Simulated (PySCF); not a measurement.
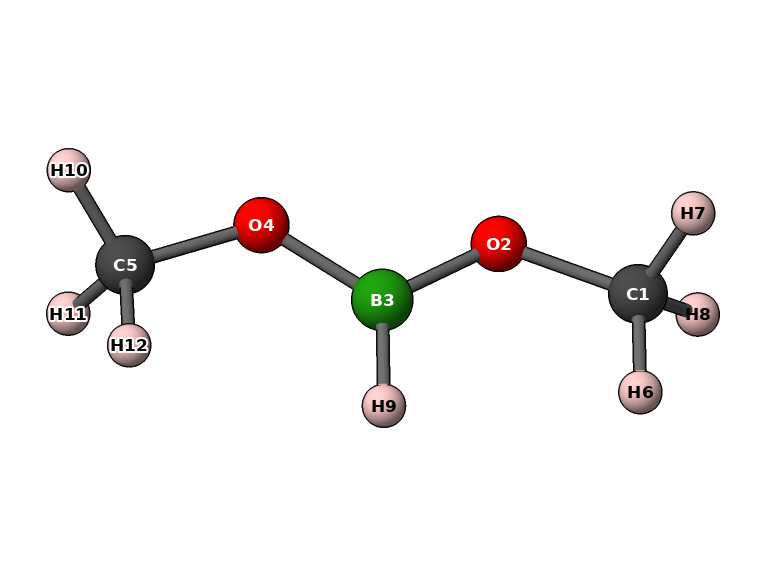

The questions are on isotropic NMR shieldings of the H atoms. Geometry: a frame of a GFN2-xTB molecular-dynamics simulation, not a minimum. Level of theory: GIAO PBE0/pcSseg-1 NMR shielding, non-relativistic, gas phase (PySCF 2.14.0).

Which H atom is the most shielded (lowest chemical shift)?

Answer. H6, H9 (28.09 ppm).

Which H atom is the least shielded (highest chemical shift)?

Answer. H12 (26.52 ppm).

How wide is the range of H shifts?

Answer. 1.57 ppm.

Give the isotropic NMR shieldings of the H atoms atom by atom.

| atom | σ (ppm) |
| --- | --- |
| H6 | 28.09 |
| H7 | 27.56 |
| H8 | 27.96 |
| H9 | 28.09 |
| H10 | 27.49 |
| H11 | 27.73 |
| H12 | 26.52 |

Run time: the PBE0/pcSseg-1 NMR shielding run behind this (12 atoms in its input) took 18 s of wall time on one thread (processor not recorded).
